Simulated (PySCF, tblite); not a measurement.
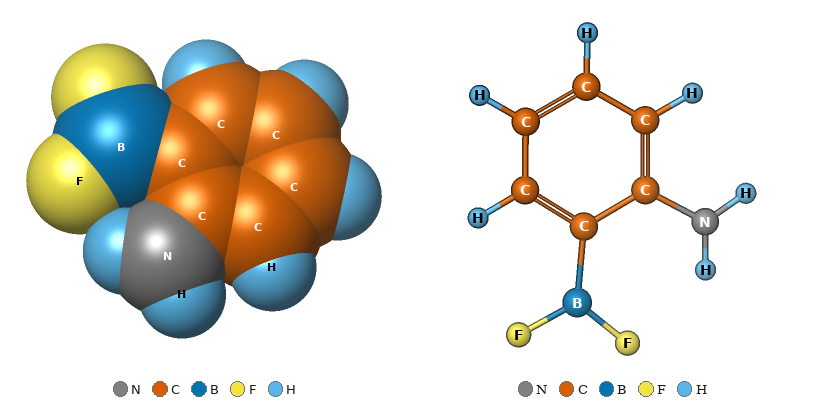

Two views of one molecule.

The computed structure is the end point of a GFN2-xTB optimisation. A GFN2-xTB frequency run at this geometry shows a minimum.

> Count the atoms of each element.

C6H6BF2N, 16 atoms: 6 carbon, 6 hydrogen, 1 boron, 2 fluorine and 1 nitrogen.

> Does it have rings?

Independent rings (smallest set): 1 of 6 members, 1 of them aromatic.

> How many bonds of each kind are drawn?

6 C–C, 4 C–H, 2 B–F, 2 N–H, 1 C–N, 1 C–B.

> Write the SMILES.

Nc1ccccc1B(F)F

The parts below concern this one geometry. Atoms keep their numbers from picture to picture.

Charges

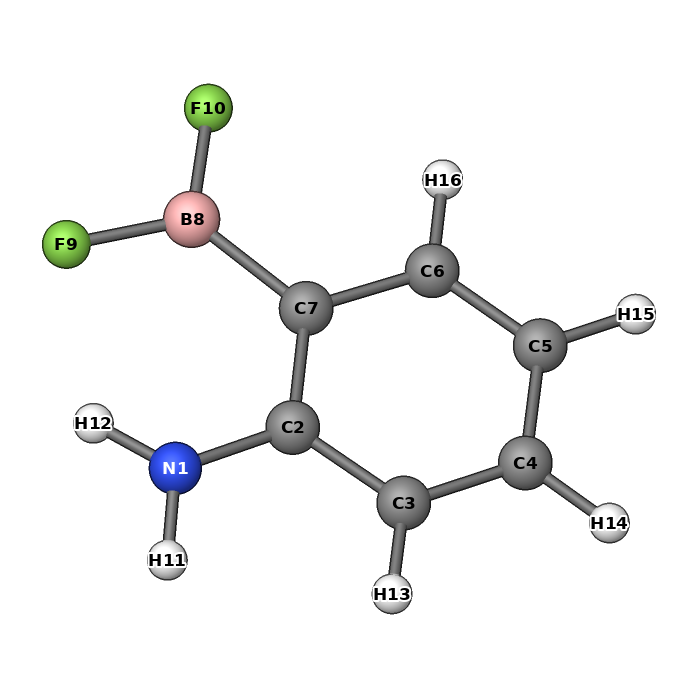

The questions are on ESP-fitted charges. A GFN2-xTB frequency run at this geometry shows a minimum. Properties computed with PBE0/pcSseg-1, gas phase (PySCF 2.14.0).

List the ESP-fitted charges.

| atom | value (e) |
| --- | --- |
| N1 | −0.78 |
| C2 | 0.31 |
| C3 | −0.25 |
| C4 | −0.12 |
| C5 | −0.18 |
| C6 | −0.16 |
| C7 | −0.24 |
| B8 | 0.67 |
| F9 | −0.29 |
| F10 | −0.29 |
| H11 | 0.37 |
| H12 | 0.36 |
| H13 | 0.15 |
| H14 | 0.15 |
| H15 | 0.14 |
| H16 | 0.15 |

Ring current

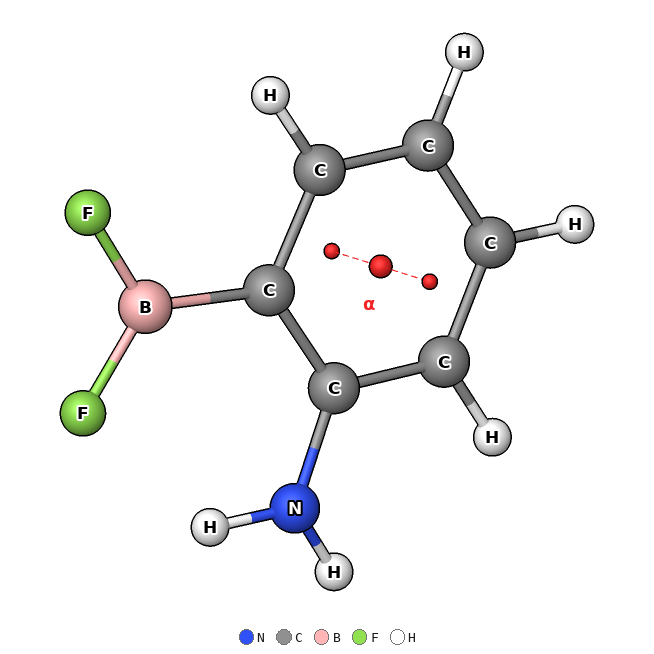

The small points mark where nucleus-independent chemical shifts (NICS) were computed: at the centre of each lettered ring and 1 Å above and below it. A GFN2-xTB frequency run at this geometry shows a minimum. Method: GIAO PBE0/pcSseg-1 NMR shielding, non-relativistic, gas phase (PySCF 2.14.0).

Give NICS(0), NICS(1) and the out-of-plane component NICS(1)zz for each ring (means of the two sides).

| ring | members | NICS(0) | NICS(1) | NICS(1)zz |
| --- | --- | --- | --- | --- |
| α | C6 | −6.5 | −9.1 | −21.3 |

Values in ppm.

> What do the values say about the ring currents?

Ring α: diatropic, as in an aromatic ring. NICS is one index among several.

NMR shielding

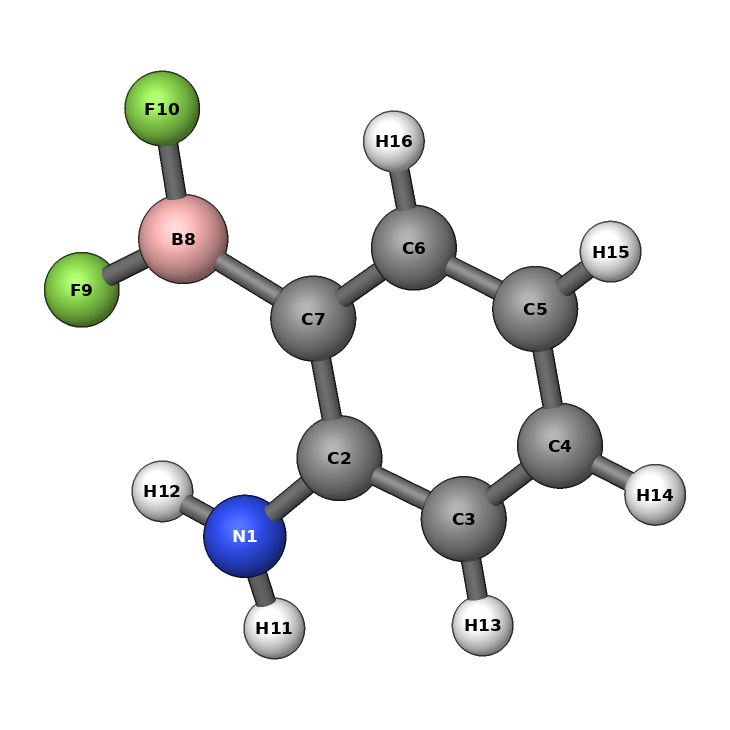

A GFN2-xTB frequency run at this geometry shows a minimum. Level of theory: GIAO PBE0/pcSseg-1 NMR shielding, non-relativistic, gas phase (PySCF 2.14.0). Principal shieldings σ11 ≤ σ22 ≤ σ33, span Ω = σ33 − σ11, skew κ = 3(σiso − σ22)/Ω.

Give the shielding tensors of the C atoms.

```csv
atom,σ11,σ22,σ33,σiso,Ω,κ
C2,−64.9,−8.5,151.6,26.1,216.5,0.48
C3,−17.2,66.7,160.4,70.0,177.6,0.06
C4,−68.6,27.8,174.2,44.5,242.8,0.21
C5,−35.2,56.9,178.3,66.7,213.5,0.14
C6,−76.9,24.3,175.1,40.8,252.1,0.20
C7,14.2,45.7,182.6,80.8,168.3,0.63
```

Shieldings and span in ppm.

The geometry is semi-empirical. Around B such bond lengths and angles can be off by a tenth of an ångström or more and by several degrees, and values that hang on the shape move with them.

Wall-clock times with 16 atoms in the input: PBE0/pcSseg-1 NMR shielding in PySCF, 65 s, on one thread of Arm Neoverse N1. Time covers all that its run computed. The hosts were shared, so the times are rough.
